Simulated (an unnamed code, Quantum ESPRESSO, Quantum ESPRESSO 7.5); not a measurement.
**honeycomb SnTe, layer by layer**

Aim: screening, gap and ionisation potential of honeycomb SnTe against the number of layers.

Program: Quantum ESPRESSO 7.5. Level of theory: plane-wave DFT, PBE, GBRV ultrasoft pseudopotentials (geometry by the unnamed code with PAW datasets; geometry under PBE and PBE-D3(BJ)). Results are calculated unless marked as measured.

**1. Starting point**

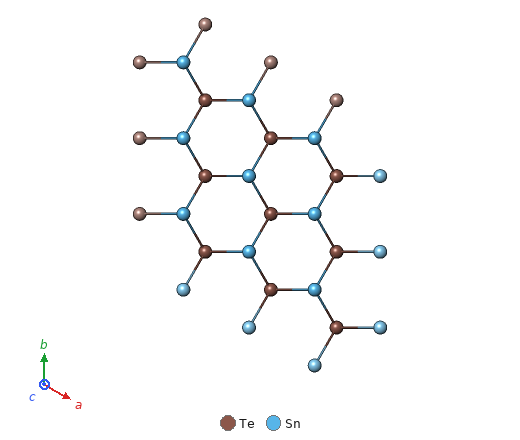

The starting structure, seen from above (tellurium brown, tin blue). 3×3×1 cells are drawn. Some periodic images of atoms are drawn too.

The cell holds 2 atoms: 1 Te and 1 Sn. Its edges and angles: a = 4.180 Å, b = 4.180 Å, c = 18.690 Å, α = 90.0°, β = 90.0°, γ = 120.0°. It derives from SnTe. Vacuum lies along c.

This sheet is a model structure: its symmetry is held, and its stability is not tested here.

**2. Relaxation with the unnamed code, 1 layer**

A relaxation in the unnamed code fixes the structure of this slab for the runs on it.

Contents of input.yaml:

```yaml
crystal:
  lattice:
    - [4.18, 0.0, 0.0]
    - [-2.09, 3.6199861878, 0.0]
    - [0.0, 0.0, 18.69]
  atoms:
    - { symbol: Te, position: [0.6666666667, 0.3333333333, 0.454788657] }
    - { symbol: Sn, position: [0.3333333333, 0.6666666667, 0.545211343] }
kpoints:
  mp_grid: { grid: [6, 6, 1] }
hamiltonian:
  xc: pbe
scf:
  occupations: { method: fermi_dirac, width: 0.05 }
  convergence: { dr2_threshold: 1.0e-08 }
efield:
  axis: 3
  dipole_correction: true
  ramp_position: 0.97
  ramp_width: 0.04
relax:
  f_tol: 0.01
  cell: { fix: [c, alpha, beta] }
output:
  write_potential: true
  write_density: true
  volumetric_format: npy
```

Command:

```sh
dft run input.yaml --threads 4 --pin off --max-ram 8192MiB --backend cpu --events-out ev --progress --plain --runs-dir out
```

Numbers of over 12 decimals in the logs are rounded to 6 here.

What it wrote:

```text
Warning: relax.cell: scf.convergence.dr2_threshold = 1e-8 eV is looser than the 2e-10 eV advised for a relaxation that steers and ends on the stress (1e-10 eV for each atom of the cell: 2). What an SCF threshold leaves in a stress goes as its square root, and in the free energy as the threshold itself, and one threshold admits the most on a small cell: [figures from the program's tests cut] Set scf.convergence.dr2_threshold to 2e-10 eV or tighter. The threshold is an SCF's pass mark: one that does not reach it within its budget of iterations ends unconverged, or closes short of it on a stop that the run arms, and scf.convergence.dr2_threshold's page says what that costs each kind of run
Engine: dft, aarch64-unknown-linux-gnu
Pseudopotentials: kind: paw
Pseudopotential: Te, paw, valence charge 16, recommended cutoff 420 eV (normal), Te.paw
Pseudopotential: Sn, paw, valence charge 14, recommended cutoff 420 eV (normal), Sn.paw
Functional definition: PBE
  parameter kappa = 0.804
  parameter beta = 0.066725
  exchange = pbe_x(kappa = kappa, mu = beta*pi^2/3)
  correlation = pbe_c(beta = beta)
Crystal: 2 atoms, lattice volume = 282.809 Å³
Basis set: ecut = 420 eV, 5469 PW (Γ), exchange–correlation on 60×60×250 points (8 copies of the dense FFT grid, shifted against one another)
Bands: 19, of which v1, the nominal top of the filled ones, is band 15 counted from 1 (14 counted from 0)
Symmetry: 6 space group operations
Space group: P3m1 (ITA 156), of the structure as read, at distance tolerance 6.6e-5 Å
k-points: 7 of 36 (time reversal used)
Non-local potential: Te, projectors of the file, l = 0: 2, l = 1: 2, l = 2: 2, l = 3: 2
Non-local potential: Sn, projectors of the file, l = 0: 2, l = 1: 2, l = 2: 2, l = 3: 2
PAW form: soft (Blöchl's): semilocal exchange-correlation on the pseudo side does not see the compensation charge
PAW one-centre angular grid: Te, 590 points (default); XC on 64 Gauss nodes
PAW one-centre angular grid: Sn, 590 points (default); XC on 64 Gauss nodes
Initial density: superposition of atomic densities (neutral atoms: chi_scale 0, normalization atom), corrected by the library's trained network
Initial wavefunctions: pseudopotential atomic-orbital guess
Functional: x = pbe(κ = 0.804, μ = 0.219515), c = pbe(β = 0.066725)
SCF iter   1: F=—  HF=-13004.496151 eV  |F-HF|=—  |Δ(HF+E_count)|=         —  Δρ=8.73e-4  dr2=5.37e-3  ethr=1.77e-3  p=0.036 e·Å  D=2.33e-2 V/Å  ΔV_dip=-0.44 eV  dr2_dipole=4.16e-5  V_vac-E_F(+/−)=3.94/4.38 eV  ⟨swp⟩=7.9  Hψ=782  notcnv=0
efield: sawtooth ramp at fractional position 0.9700 (set: `efield.ramp_position`, or a place that a band, a saddle search or an elastic batch's reference lends), width 0.0400; the density the first Hamiltonian is built on has a dipole p = 0.036 e·Å; the dipole correction subtracts the counter field D = 2.33e-2 V/Å, which shifts the + side's vacuum level by -0.44 eV against the − side's; the planar-averaged density in the ramp window peaks in size at 1.7e-5 e/Å³
preconditioner: auto → Resta (q_TF=auto, 1.877 Å⁻¹)  ε∞=1.8  [insulator: Δε(μ)=1.867 eV  Ē_g=7.895 eV  σ=0.050 eV  W_gap=1.00  n_scr=40 (ndim 8)  ℏωp=7.0 eV  f_vac=0.692  D(μ)=0.00/eV (n_scr^D=0)  ε∞_Penn≈1.8  vacuum switching on, ρ_ref=4.5e-3 e/Å³]
SCF iter   2: F=—  HF=-13004.496543 eV  |F-HF|=—  |Δ(HF+E_count)|=   3.92e-4  Δρ=4.39e-4  dr2=8.39e-4  ethr=1.79e-5  p=0.041 e·Å  D=2.64e-2 V/Å  ΔV_dip=-0.49 eV  dr2_dipole=2.43e-5  V_vac-E_F(+/−)=4.01/4.50 eV  ⟨swp⟩=2.4  Hψ=320  notcnv=0
SCF iter   3: F=—  HF=-13004.497546 eV  |F-HF|=—  |Δ(HF+E_count)|=   1.00e-3  Δρ=1.86e-4  dr2=2.20e-4  ethr=2.80e-6  p=0.045 e·Å  D=2.87e-2 V/Å  ΔV_dip=-0.54 eV  dr2_dipole=4.90e-6  V_vac-E_F(+/−)=4.03/4.56 eV  ⟨swp⟩=2.6  Hψ=235  notcnv=0
SCF iter   4: F=—  HF=-13004.498139 eV  |F-HF|=—  |Δ(HF+E_count)|=   5.94e-4  Δρ=1.48e-4  dr2=5.83e-4  ethr=7.33e-7  p=0.044 e·Å  D=2.79e-2 V/Å  ΔV_dip=-0.52 eV  dr2_dipole=1.51e-4  V_vac-E_F(+/−)=4.06/4.59 eV  ⟨swp⟩=3.0  Hψ=248  notcnv=0  recentre
SCF iter   5: F=—  HF=-13004.498065 eV  |F-HF|=—  |Δ(HF+E_count)|=   7.45e-5  Δρ=5.42e-5  dr2=1.57e-5  ethr=7.33e-7  p=0.047 e·Å  D=2.98e-2 V/Å  ΔV_dip=-0.56 eV  dr2_dipole=1.01e-6  V_vac-E_F(+/−)=4.05/4.61 eV  ⟨swp⟩=2.0  Hψ=149  notcnv=0
SCF iter   6: F=—  HF=-13004.498075 eV  |F-HF|=—  |Δ(HF+E_count)|=   1.02e-5  Δρ=1.26e-5  dr2=4.93e-7  ethr=5.23e-8  p=0.047 e·Å  D=2.99e-2 V/Å  ΔV_dip=-0.56 eV  dr2_dipole=1.95e-8  V_vac-E_F(+/−)=4.06/4.61 eV  ⟨swp⟩=2.1  Hψ=216  notcnv=0
SCF iter   7: F=—  HF=-13004.498008 eV  |F-HF|=—  |Δ(HF+E_count)|=   6.71e-5  Δρ=3.44e-6  dr2=4.60e-8  ethr=1.64e-9  p=0.047 e·Å  D=2.98e-2 V/Å  ΔV_dip=-0.56 eV  dr2_dipole=1.19e-9  V_vac-E_F(+/−)=4.06/4.61 eV  ⟨swp⟩=2.9  Hψ=238  notcnv=0
SCF iter   8: F=-13004.498008 eV  HF=-13004.498008 eV  |F-HF|=1.56e-9  |Δ(HF+E_count)|=   3.65e-8  Δρ=5.57e-7  dr2=1.27e-9  ethr=3.33e-11  p=0.047 e·Å  D=2.98e-2 V/Å  ΔV_dip=-0.56 eV  dr2_dipole=5.09e-12  V_vac-E_F(+/−)=4.06/4.61 eV  ⟨swp⟩=9.4  Hψ=783  notcnv=0
SCF 1 converged in 8 iterations: F = -13004.498008 eV  dr2 = 1.27e-9
  greatest PAW one-centre occupation: 0.998 electrons in one spin orbital (limit 2), on the Te atom at site 0 (counted from 0), in its partial waves of l = 2
relax step   1: F+E_penalty+E_count = -13004.49800805 eV  Δ(F+E_penalty+E_count) = +0.000e0 eV  max|allowed force component| = 3.542e-2 eV/Å  Δτ_max = 0.0000 Å  P = +0.003 GPa  Ω = 282.809 Å³  fix = [c, alpha, beta]  reactions: c -0.034 GPa  (8 SCF iters, accepted)
Crystal: 2 atoms, lattice volume = 283.771 Å³
Basis set: ecut = 420 eV, 5493 PW (Γ), exchange–correlation on 60×60×250 points (8 copies of the dense FFT grid, shifted against one another)
Initial density: handed on by an earlier stage of this run
Initial wavefunctions: those handed on with the density
iter 1 solved again at ethr=1.40e-6 eV; its pass at ethr=3.10e-3 eV (dr2=4.19e-4 eV) is discarded
SCF iter   1: F=—  HF=-13004.498120 eV  |F-HF|=—  |Δ(HF+E_count)|=         —  Δρ=2.09e-4  dr2=4.56e-4  ethr=1.40e-6  p=0.047 e·Å  D=2.98e-2 V/Å  ΔV_dip=-0.56 eV  dr2_dipole=5.67e-5  V_vac-E_F(+/−)=4.06/4.62 eV  ⟨swp⟩=2.1  Hψ=828  notcnv=0
[...]
SCF iter   3: F=—  HF=-13004.498271 eV  |F-HF|=—  |Δ(HF+E_count)|=   3.58e-5  Δρ=5.43e-5  dr2=1.40e-5  ethr=5.66e-7  p=0.046 e·Å  D=2.96e-2 V/Å  ΔV_dip=-0.55 eV  dr2_dipole=1.02e-6  V_vac-E_F(+/−)=4.07/4.62 eV  ⟨swp⟩=1.9  Hψ=143  notcnv=0
SCF iter   4: F=—  HF=-13004.498245 eV  |F-HF|=—  |Δ(HF+E_count)|=   2.61e-5  Δρ=1.70e-5  dr2=6.71e-7  ethr=4.66e-8  p=0.046 e·Å  D=2.97e-2 V/Å  ΔV_dip=-0.55 eV  dr2_dipole=7.38e-10  V_vac-E_F(+/−)=4.07/4.62 eV  ⟨swp⟩=2.0  Hψ=157  notcnv=0
SCF iter   5: F=—  HF=-13004.498182 eV  |F-HF|=—  |Δ(HF+E_count)|=   6.32e-5  Δρ=2.89e-6  dr2=2.54e-8  ethr=2.24e-9  p=0.046 e·Å  D=2.97e-2 V/Å  ΔV_dip=-0.55 eV  dr2_dipole=7.29e-10  V_vac-E_F(+/−)=4.07/4.62 eV  ⟨swp⟩=2.0  Hψ=166  notcnv=0
SCF iter   6: F=-13004.498182 eV  HF=-13004.498182 eV  |F-HF|=9.11e-10  |Δ(HF+E_count)|=   1.48e-8  Δρ=5.30e-7  dr2=9.80e-10  ethr=3.33e-11  p=0.046 e·Å  D=2.96e-2 V/Å  ΔV_dip=-0.55 eV  dr2_dipole=3.10e-12  V_vac-E_F(+/−)=4.07/4.62 eV  ⟨swp⟩=8.6  Hψ=768  notcnv=0
SCF 3 converged in 6 iterations: F = -13004.498182 eV  dr2 = 9.80e-10
relax step   3: F+E_penalty+E_count = -13004.49818152 eV  Δ(F+E_penalty+E_count) = -1.735e-4 eV  max|allowed force component| = 1.537e-3 eV/Å  Δτ_max = 0.0034 Å  P = +0.017 GPa  Ω = 283.377 Å³  energy of the carried Pulay correction = -2.181e-5 eV  fix = [c, alpha, beta]  reactions: c +0.001 GPa  (6 SCF iters, accepted)
Initial wavefunctions: pseudopotential atomic-orbital guess (no wavefunctions were taken with the density)
iter 1 solved again at ethr=1.25e-6 eV; its pass at ethr=3.10e-3 eV (dr2=3.75e-4 eV) is discarded
SCF iter   1: F=—  HF=-13004.497707 eV  |F-HF|=—  |Δ(HF+E_count)|=         —  Δρ=3.17e-5  dr2=8.60e-8  ethr=1.25e-6  p=0.046 e·Å  D=2.96e-2 V/Å  ΔV_dip=-0.55 eV  dr2_dipole=6.06e-11  V_vac-E_F(+/−)=4.07/4.62 eV  ⟨swp⟩=3.3  Hψ=1119  notcnv=0
efield: sawtooth ramp at fractional position 0.9700 (set: `efield.ramp_position`, or a place that a band, a saddle search or an elastic batch's reference lends), width 0.0400; the density the first Hamiltonian is built on has a dipole p = 0.046 e·Å; the dipole correction subtracts the counter field D = 2.96e-2 V/Å, which shifts the + side's vacuum level by -0.55 eV against the − side's; the planar-averaged density in the ramp window peaks in size at 1.0e-6 e/Å³
eigensolver tolerance schedule: the retry pair's looser diagonalisation over-reported the residual by 4360.71 of it (diagonalisation noise at an unbounded share of the residual, at the tolerance the schedule requests for it); recorded, not acted on — ethr = c·dr2/N_el stays at c = 1.0e-1
preconditioner: auto → Resta (q_TF=auto, 1.877 Å⁻¹)  ε∞=1.8  [insulator: Δε(μ)=1.909 eV  Ē_g=7.911 eV  σ=0.050 eV  W_gap=1.00  n_scr=40 (ndim 8)  ℏωp=7.0 eV  f_vac=0.693  D(μ)=0.00/eV (n_scr^D=0)  ε∞_Penn≈1.8  vacuum switching on, ρ_ref=4.5e-3 e/Å³]
SCF iter   2: F=—  HF=-13004.498009 eV  |F-HF|=—  |Δ(HF+E_count)|=   3.02e-4  Δρ=1.60e-5  dr2=4.01e-8  ethr=2.87e-10  p=0.046 e·Å  D=2.97e-2 V/Å  ΔV_dip=-0.55 eV  dr2_dipole=1.12e-9  V_vac-E_F(+/−)=4.07/4.62 eV  ⟨swp⟩=3.3  Hψ=304  notcnv=0
SCF iter   3: F=—  HF=-13004.498114 eV  |F-HF|=—  |Δ(HF+E_count)|=   1.05e-4  Δρ=9.74e-6  dr2=1.54e-8  ethr=1.34e-10  p=0.046 e·Å  D=2.96e-2 V/Å  ΔV_dip=-0.55 eV  dr2_dipole=2.20e-9  V_vac-E_F(+/−)=4.07/4.62 eV  ⟨swp⟩=2.6  Hψ=207  notcnv=0
SCF iter   4: F=—  HF=-13004.498184 eV  |F-HF|=—  |Δ(HF+E_count)|=   7.00e-5  Δρ=4.17e-6  dr2=2.38e-8  ethr=3.33e-11  p=0.046 e·Å  D=2.97e-2 V/Å  ΔV_dip=-0.55 eV  dr2_dipole=5.58e-9  V_vac-E_F(+/−)=4.07/4.62 eV  ⟨swp⟩=13.7  Hψ=963  notcnv=0
SCF iter   5: F=-13004.498211 eV  HF=-13004.498210 eV  |F-HF|=7.69e-7  |Δ(HF+E_count)|=   2.66e-5  Δρ=4.82e-7  dr2=5.24e-10  ethr=3.33e-11  p=0.046 e·Å  D=2.96e-2 V/Å  ΔV_dip=-0.55 eV  dr2_dipole=2.06e-12  V_vac-E_F(+/−)=4.07/4.62 eV  ⟨swp⟩=9.7  Hψ=878  notcnv=0
SCF 4 converged in 5 iterations: F = -13004.498211 eV  dr2 = 5.24e-10
relax step   4: F+E_penalty+E_count = -13004.49821101 eV  Δ(F+E_penalty+E_count) = -2.948e-5 eV  max|allowed force component| = 1.534e-3 eV/Å  Δτ_max = 0.0000 Å  P = +0.017 GPa  Ω = 283.377 Å³  fix = [c, alpha, beta]  reactions: c +0.001 GPa  stress off target by 2.43e-2 GPa on what of the cell is left free  SCF on the basis re-selected at this cell (its energy is not comparable with the rows above)  (5 SCF iters)
basis re-selected at this cell: Δ(F+E_penalty+E_count) = -2.948e-5 eV, ΔP = -0.000 GPa vs the last step (what re-selecting the basis moved, of the pressure what is left beyond the Pulay correction that the steps carried, after the strain that the cell walked since its last selection, with what the two solves' SCF thresholds leave and, on support functions, any second-order correction that the steps lacked; it is no m [...]
WARN: The input density's exchange-correlation potential varies sharply where the density is thin. Do not read a vacuum level from v_tot or v_xc, or from such a field of the output density. On a cell that repeats whose density bears no net charge and no dipole along the vacuum's axis use v_es (v_loc + v_h of the components); under efield.dipole_correction with no amplitude use v_es + v_field, which holds any external [...]
SCF converged after 5 iterations
Free energy (F): -13004.498211 eV
Harris-Foulkes:  -13004.498210 eV  (|F-HF|=7.69e-7)
Internal energy: -13004.498211 eV  (E = F + TS)
E sigma→0 (E₀):  -13004.498211 eV
Fermi energy:    -1.302801 eV
Dipole field:    D = 0.029648 V/Å  (p = 0.046429 e·Å, saw-weighted, corrected)
Work function:   Φ+ = 4.0676 eV   Φ− = 4.6217 eV
Levels:          The Fermi level and band energies are counted from a zero that moves with the ramp; work functions are not
--- Per-component energies (eV) ---
  E_band       = -670.990285
  E_kinetic    = 365.103192
  E_local      = -13542.705510  (includes V_loc(G=0)·N_el)
  E_nonlocal   = -342.826109
  E_hartree    = 6890.292162
  E_xc         = -506.205048
  E_vxc        = -198.909857  (∫ρ·V_xc dr)
  E_paw        = -8796.692757  (= ΣΔE_a)
  E_vpaw       = -732.123928  (= ΣTr[D̂ρ^β])
  E_aug_tail   = -0.000202  (compensation charges beyond the density's cutoff)
  E_efield     = 0.000688  (sawtooth field / dipole correction)
  E_vefield    = -0.114954  (∫n·V_field dr)
  E_ewald      = 2928.535371
  E_smearing   = -0.000000  (= −TS)
  E_closure    = -0.000000  (closes the sum)
  Σ components = -13004.498211   (vs F -13004.498211, Δ=0.00e0)
--- Forces (eV/Å), atoms counted from 1 ---
  atom   1  Te    -0.00000000     0.00000000    -0.00153286
  atom   2  Sn     0.00000000    -0.00000000     0.00153452
  max |Σ_I F_I| component: 1.67e-6 eV/Å
--- Stress (GPa, compression-positive) ---
        0.024341      -0.000000      -0.000000
       -0.000000       0.024341       0.000000
        0.000000       0.000000       0.001388
  P = ⅓ Tr σ = 0.0167 GPa (0.167 kbar)
--- Band table (eV; the first three rows and the last of 7) ---
  k-point 0: bands = [... 11 lower, -7.7285, -2.4882, -2.2384, -2.2384, -0.1228, 1.4790, 1.4790, 2.4602]
  k-point 1: bands = [... 11 lower, -7.7105, -3.6412, -2.6186, -2.3630, 0.1984, 1.4629, 1.7725, 2.8125]
  k-point 2: bands = [... 11 lower, -8.0009, -4.6811, -3.1923, -2.6341, -0.3290, 1.3807, 1.9214, 3.4890]
  k-point 6: bands = [... 11 lower, -8.4118, -5.1112, -3.9332, -3.1460, -0.1590, 1.5062, 2.0226, 4.8458]
--- Relaxed structure (3 steps of the walk, 2 accepted, 1 SCFs on fresh bases) ---
  F+E_penalty+E_count = -13004.49821101 eV   max|allowed force component| = 1.534e-3 eV/Å   (the final SCF, on the basis selected at the relaxed cell)
  cell:  # Å, volume = 283.3766 Å³
    - [4.184196, 0, 0]
    - [-2.092098, 3.623620, 0]
    - [0, 0, 18.69]
  atoms:
    - { symbol: Te, position: [0.666667, 0.333333, 0.454970] }
    - { symbol: Sn, position: [0.333333, 0.666667, 0.545030] }
```

The job ended after 5.5 s (4 threads of Arm Neoverse V1, shared host; peak memory 0.54 GiB).

Step by step:

```
step  energy less that of the first step (eV)  largest force component (eV/Å)  pressure (GPa)  volume (Å³)
   1                                   0.0000                          0.0354            0.00       282.81
   2                                   0.0001                          0.0637            0.05       283.77
   3                                  -0.0002                          0.0015            0.02       283.38
  4*                                  -0.0002                          0.0015            0.02       283.38
```

Relaxation steps marked * repeat the geometry before them on a plane-wave basis chosen anew for their cell, so energy and pressure can jump there. Relaxation step 2 was tried and not accepted.

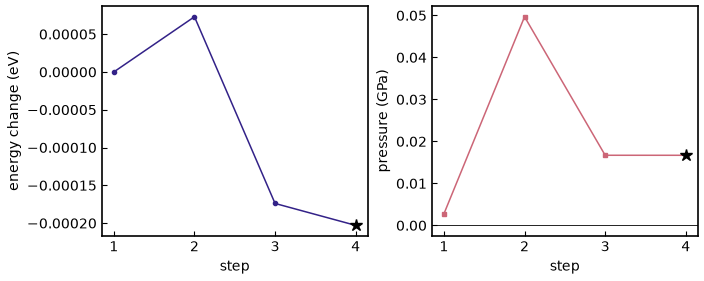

Energy and pressure along the relaxation. Stars mark steps on a basis chosen anew.

```
cell as run  before  after  change
      a (Å)   4.180  4.184  +0.1 %
      b (Å)   4.180  4.184  +0.1 %
```

Final coordinates:

```
Te Sn
1.0
     4.18420    0.00000    0.00000
    -2.09210    3.62362    0.00000
     0.00000    0.00000   18.69000
Te Sn
1 1
Cartesian
  2.0921 1.2079 8.5034
  0.0000 2.4157 10.1866
```

This step gave:

* free energy: -13004.4982 eV
* Fermi energy: -1.303 eV
* gap by band count: 1.909 eV
* symmetry operations: 6
* dipole along the normal: 0.04643 e·Å
* vacuum level at the upper face over a Fermi level inside the gap: 4.068 eV
* vacuum level at the lower face over a Fermi level inside the gap: 4.622 eV

(Part 1 of 8 ends here.)

[Logs are printed without paths, hosts, clocks, repeated set-up lines and the standing remarks that a program may print on its own settings, such as how far it seeks lower states.]

[Hosts, paths, dates, database ids (printed as entryN), source tags and the programs' standing remarks are cut or masked in the printed files.]

[Maps of the electrostatic potential energy from the unnamed code leave out the sawtooth potential of an applied field or a dipole correction, so their vacuum need not be flat; planar profiles and work functions include it.]
